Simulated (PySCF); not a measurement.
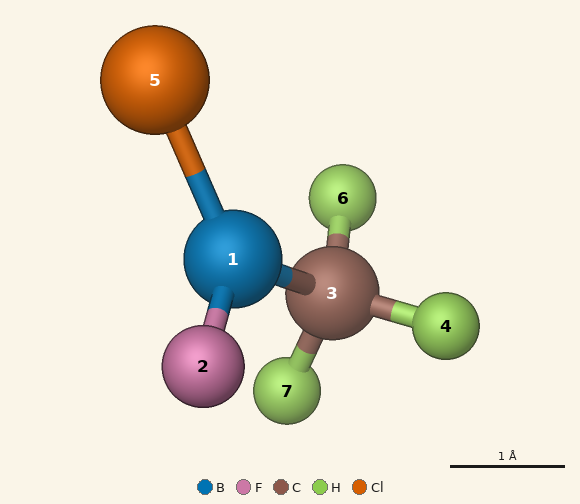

Atoms carry their numbers in the input. The computed structure is the end point of a PBE0-D4/def2-TZVP optimisation. No frequency run is at hand to confirm it as a minimum.

### How are the neighbours of atom 3 arranged?

C3 has 4 neighbours (B1 at 1.55, H4 at 1.10, H6 at 1.09, H7 at 1.09 Å); the arrangement is tetrahedral.

### How are the neighbours of atom 1 arranged?

B1 has 3 neighbours (F2 at 1.32, C3 at 1.55, Cl5 at 1.76 Å); the arrangement is trigonal planar.

Time and hardware: the PBE0-D4/def2-TZVP run behind this (7 atoms in its input) took 1.9 min on 4 threads of Arm Neoverse V2. The host was shared with other jobs, which can slow a run.
